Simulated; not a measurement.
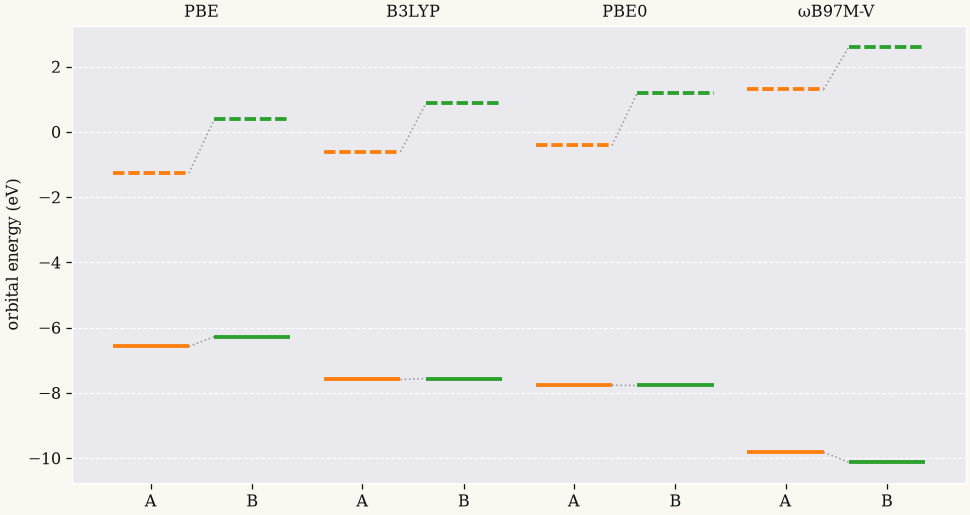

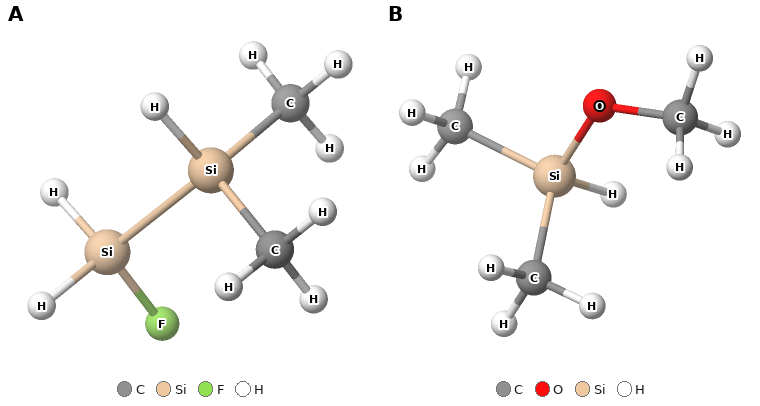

One change: A, C₂H₉FSi₂ (SMILES C[SiH](C)[SiH2]F), becomes B, C₃H₁₀OSi (SMILES CO[SiH](C)C). SiH₂F (bound through Si) on Si is replaced by CH₃O (bound through O). HOMO (solid) and LUMO (dashed) computed in def2-TZVPP at PBE0-D4/def2-TZVP geometries, both minima by their frequencies, gas phase. Empty levels above zero depend strongly on the basis.

> What does the change do to HOMO and LUMO?

PBE: the HOMO rises by 0.30 eV, the LUMO rises by 1.65 eV, and the separation goes from 5.31 to 6.66 eV. B3LYP: the HOMO rises by 0.03 eV, the LUMO rises by 1.49 eV, and the separation goes from 6.98 to 8.44 eV. PBE0: the HOMO hardly moves, the LUMO rises by 1.61 eV, and the separation goes from 7.35 to 8.97 eV. ωB97M-V: the HOMO falls by 0.31 eV, the LUMO rises by 1.31 eV, and the separation goes from 11.12 to 12.74 eV.

> Do the functionals agree on the effect?

Not on every direction; the HOMO shift lies between −0.31 and 0.30 eV and the LUMO shift between 1.31 and 1.65 eV, while the separations themselves differ by up to 6.1 eV between functionals.

Caveats: one conformer of each flexible molecule.
